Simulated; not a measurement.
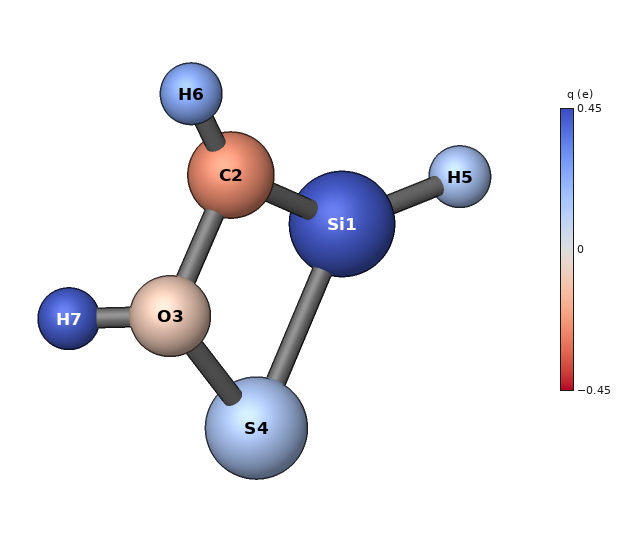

Atoms are coloured by their Mulliken charges. The species has charge +1 and is a spin singlet. Computed geometry: PBE0-D4/def2-TZVP optimisation. No frequency run is at hand to confirm it as a minimum. Properties computed with RKS PBE0-D4/def2-TZVP.

Which atom carries the highest charge (most positive or least negative)?

Si1 (0.42 e).

And the lowest?

C2 (−0.24 e).

Give the Mulliken charges atom by atom.

```
atom  value (e)
 Si1       0.42
  C2      −0.24
  O3      −0.09
  S4       0.13
  H5       0.14
  H6       0.23
  H7       0.41
```

Mulliken values depend strongly on the basis set and can even reverse the polarity of a bond.

Run time: the PBE0-D4/def2-TZVP run behind this (7 atoms in its input) took 25 s (wall time) on 2 threads of AMD EPYC 7R13. The host was shared with other jobs. The program was a development build.
